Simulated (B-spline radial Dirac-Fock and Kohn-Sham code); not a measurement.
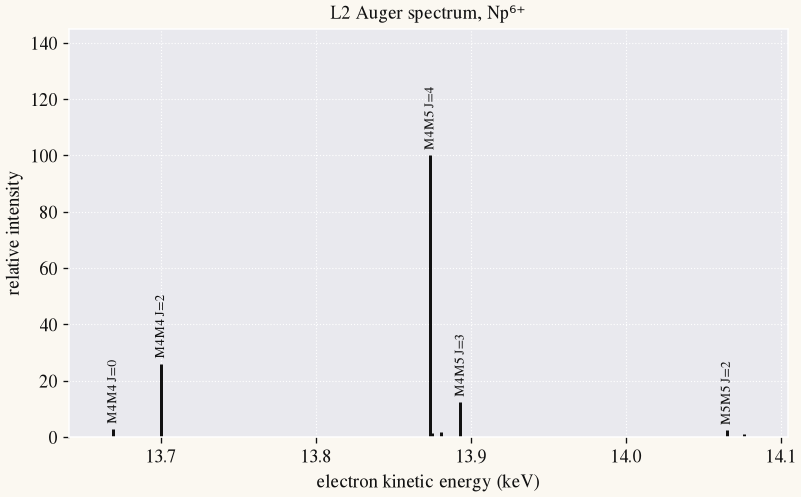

Figure. The Auger multiplet of an L2 hole with both final holes in M45, lines labelled by the leading pair of holes and J, as sticks. Kinetic energies count from the vacuum level; very weak lines are left out. Lines are named by their largest jj component, which in light atoms can differ from the customary names. System: Np⁶⁺ ([Rn] 5f1). Computed with a B-spline radial code: Dirac–Fock ΔSCF energies in intermediate coupling of the two holes, Coulomb rates, valence shells as spectators.

The strongest line is L2-M4M5 J=4 at 13.874 keV (68 % of the multiplet), followed by L2-M4M4 J=2 at 13.700 keV (18 %), L2-M4M5 J=3 at 13.893 keV (8.3 %), L2-M4M4 J=0 at 13.669 keV (1.9 %). The lines shown span 13.67 keV to 14.08 keV.
